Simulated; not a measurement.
Mg2Zn3O5 (10 atoms in the cell), run with an electronic-structure code.

```
crystal:
  lattice:
    - [-1.5207637787, 1.5207637787, 10.7568229534]
    - [1.5207637787, -1.5207637787, 10.7568229534]
    - [1.5207637787, 1.5207637787, -10.7568229534]
  atoms:
    - { symbol: Mg, position: [0.3000852528, 0.3000852528, 0.0] }
    - { symbol: Mg, position: [0.6999147472, 0.6999147472, 0.0] }
    - { symbol: Zn, position: [0.8991976624, 0.8991976624, 0.0] }
    - { symbol: Zn, position: [0.1008023376, 0.1008023376, 0.0] }
    - { symbol: Zn, position: [0.5, 0.5, 0.0] }
    - { symbol: O, position: [0.7986308711, 0.7986308711, 0.0] }
    - { symbol: O, position: [0.2013691289, 0.2013691289, 0.0] }
    - { symbol: O, position: [0.601369849, 0.601369849, 0.0] }
    - { symbol: O, position: [0.0, 0.0, 0.0] }
    - { symbol: O, position: [0.398630151, 0.398630151, 0.0] }
basis:
  ecutwfc: 420
kpoints:
  mp_grid: { grid: [1, 1, 1] }
hamiltonian:
  xc: pbe
scf:
  occupations: { method: fixed }
  max_iter: 75
output:
  forces: true
  eigenvalues: true
  stress: true
```

Run as:
```bash
dft run input.yaml --threads 4 --pin off --max-ram 8192MiB --backend cpu --events-out ev --progress --plain --runs-dir out
```

> What does the convergence history look like?

It converged, after 11 iterations. The residual falls at every step. The input holds a fault (one k-point for a small cell). The SCF closed all the same, which doesn't make the results meaningful for the real system.

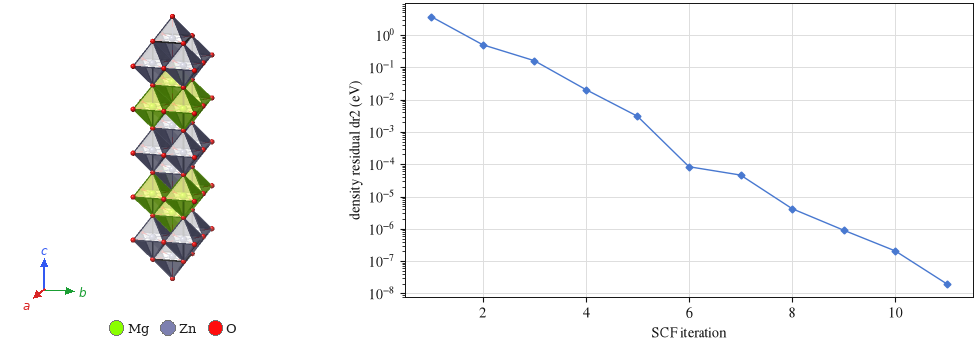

Beside the plot: the structure in its conventional cell.

SCF iterations of a calculation: density residual dr2. The starting density is a sum of atomic densities corrected by a trained network.

Timing: the run behind this (10 atoms in its input) took 2 s of wall time on 4 threads of Intel Xeon at 2.5 GHz (Skylake/Cascade Lake), with a peak memory of 0.33 GiB. The host was shared, and the program was a development build.
